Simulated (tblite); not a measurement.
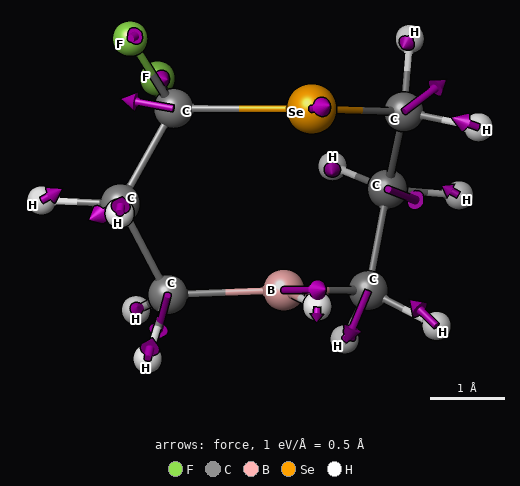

Starting geometry of C6H11BF2Se with the computed forces as purple arrows. Style: ball-and-stick. Shown at a tilt.

All numbers below come from tblite 0.8.0, GFN2-xTB geometry optimisation, gas phase. 

### Is this structure relaxed? If not, where do the atoms go?

It isn't relaxed: the largest force vector, on the B atom, is 2.45 eV/Å. The final displacements have little in common with the starting forces (cosine between the two patterns 0.20). The energy falls by 26.8 kcal/mol in 91 geometry steps. The atom that moves furthest after the best rigid fit is an H atom (0.78 Å). By element the largest moves are H 0.78 Å, Se 0.38 Å, F 0.37 Å, B 0.37 Å, C 0.30 Å. Some distances before and after: B–Se 2.618 → 2.225 Å, C–Se 3.219 → 2.938 Å, C–Se 3.272 → 3.008 Å, C–Se 1.937 → 2.008 Å. Bond angles that change, for instance: C–B–C 138.2° → 115.0°, C–Se–C 115.2° → 101.5°, F–C–C 105.0° → 113.3°. Among other motions, torsion angles change about B–C by about 35°, C–Se by about 25°. Cost: 1.4 s on 1 thread of Arm Neoverse N1, with other jobs on the host.
